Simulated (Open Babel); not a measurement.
# C$_{2}$H$_{4}$F$_{2}$Si: optimise calculation

The run: optimise calculation of C$_{2}$H$_{4}$F$_{2}$Si. Method and program: MMFF94 (Open Babel 3.2.1).

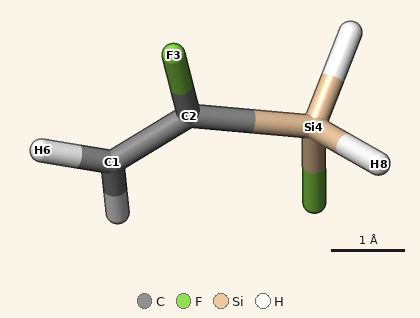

**Figure 1.** The structure as given in the input (stick view, seen at a tilt; atoms are numbered from 1 in the order of the input). Bond lengths as drawn: C–C 1.34 Å, C–F 1.35 Å, C–H 1.09 Å, C–Si 1.84 Å, F–Si 1.60 Å and H–Si 1.49 Å.

Results in brief

| quantity | value |
| --- | --- |
| outcome | converged |
| total energy | 0.039311 hartree |
| hardware | 1 thread of Intel Xeon @ 2.90GHz (Ice Lake), 64 GiB of memory available, shared host |
| peak memory | 0.072 GiB |

Input file (SMILES on the command line)
```
C=C(F)[SiH2]F
```

Launch command:
```bash
obabel -:"C=C(F)[SiH2]F" -O out.xyz --gen3d --minimize --ff MMFF94 --log
```

Output
```
A T O M   T Y P E S

IDX	TYPE	RING
1	2	NO
2	2	NO
3	11	NO
4	19	NO
5	11	NO
6	5	NO
7	5	NO
8	5	NO
9	5	NO

F O R M A L   C H A R G E S

IDX	CHARGE
1	-0.300000
2	-0.079500
3	-0.149500
4	1.040000
5	-0.411000
6	0.150000
7	0.150000
8	-0.200000
9	-0.200000

P A R T I A L   C H A R G E S

IDX	CHARGE
1	-0.300000
2	-0.079500
3	-0.149500
4	1.040000
5	-0.411000
6	0.150000
7	0.150000
8	-0.200000
9	-0.200000

L - B F G S

STEPS = 2500

STEP n     E(n)       E(n-1)
--------------------------------
    1      24.668      24.668
    L-BFGS HAS CONVERGED
1 molecule converted
```

File out.xyz
```
9

C          0.91566       -0.03726       -0.04162
C          2.25373       -0.05342        0.02503
F          2.93172        0.22283       -1.11489
Si         3.25160       -0.41790        1.52887
F          2.24650       -0.70964        2.74151
H          0.42127        0.19034       -0.98072
H          0.28730       -0.24594        0.81952
H          4.10900        0.73961        1.89413
H          4.10612       -1.61648        1.32495
```

Run time: the Open Babel run behind this (9 atoms in its input) took 0.06 s of wall time on one thread of Intel Xeon Platinum 8375C (Ice Lake). The machine was shared, so the time is rough.
